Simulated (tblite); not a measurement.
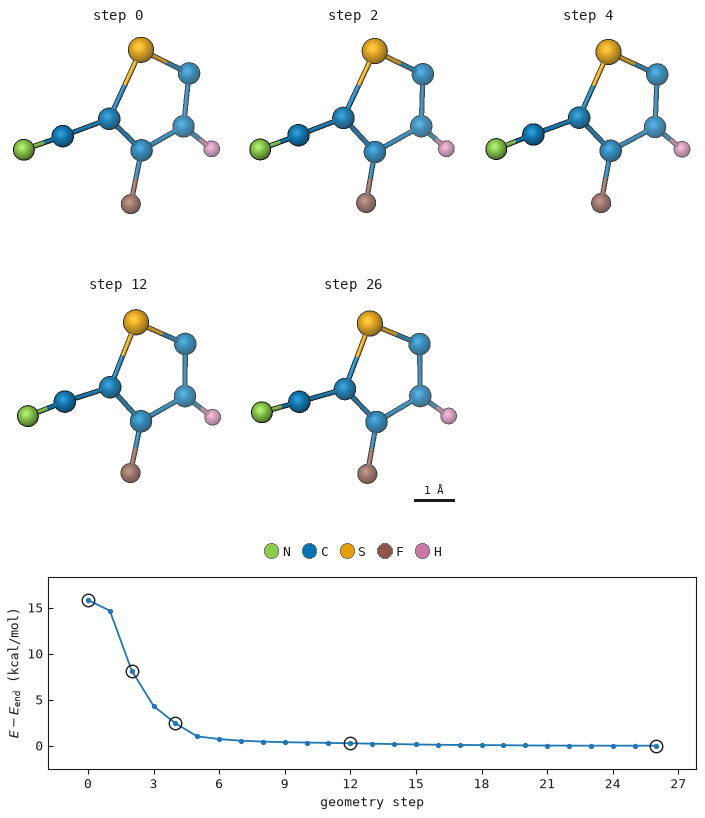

Frames of a relaxation of C5HFNS (multiplicity 2), marked on the history of the run. A ball-and-stick model, seen at a tilt.

Computed with GFN2-xTB geometry optimisation, gas phase in tblite. 

Question: Describe the path.

Answer: The largest move after the best rigid fit is that of the S atom, 0.21 Å. Largest moves by element: S 0.21 Å, N 0.18 Å, C 0.15 Å, H 0.07 Å, F 0.05 Å. Near-neighbour distances that change, for instance: C–S 1.907 → 1.757 Å, C–C 1.351 → 1.419 Å, C–C 1.448 → 1.394 Å, C–F 1.384 → 1.331 Å. Bond angles that change, for instance: C–C–S 129.9° → 121.2°, C–C–C 116.6° → 108.9°, S–C–C 104.1° → 110.1°. After 26 geometry steps the energy has fallen by 15.8 kcal/mol. Cost: 0.11 s on 1 thread of Arm Neoverse V2 (shared host). From step 0 to 2: a C atom moves most (0.08 Å), energy −7.67 kcal/mol. From step 2 to 4: the S atom moves most (0.04 Å), energy −5.73 kcal/mol. From step 4 to 12: the S atom moves most (0.08 Å), energy −2.17 kcal/mol. From step 12 to 26: the N atom moves most (0.11 Å), energy −0.26 kcal/mol.

| step | E − E(0), kcal/mol |
| --- | --- |
| 0 | 0.00 |
| 1 | -1.16 |
| 2 | -7.67 |
| 3 | -11.52 |
| 4 | -13.40 |
| 5 | -14.82 |
| 6 | -15.11 |
| 7 | -15.29 |
| 8 | -15.39 |
| 9 | -15.45 |
| 10 | -15.49 |
| 11 | -15.53 |
| 12 | -15.57 |
| 13 | -15.61 |
| 14 | -15.66 |
| 15 | -15.70 |
| 16 | -15.73 |
| 17 | -15.75 |
| 18 | -15.77 |
| 19 | -15.78 |
| 20 | -15.80 |
| 21 | -15.82 |
| 22 | -15.83 |
| 23 | -15.83 |
| 24 | -15.83 |
| 25 | -15.83 |
| 26 | -15.83 |
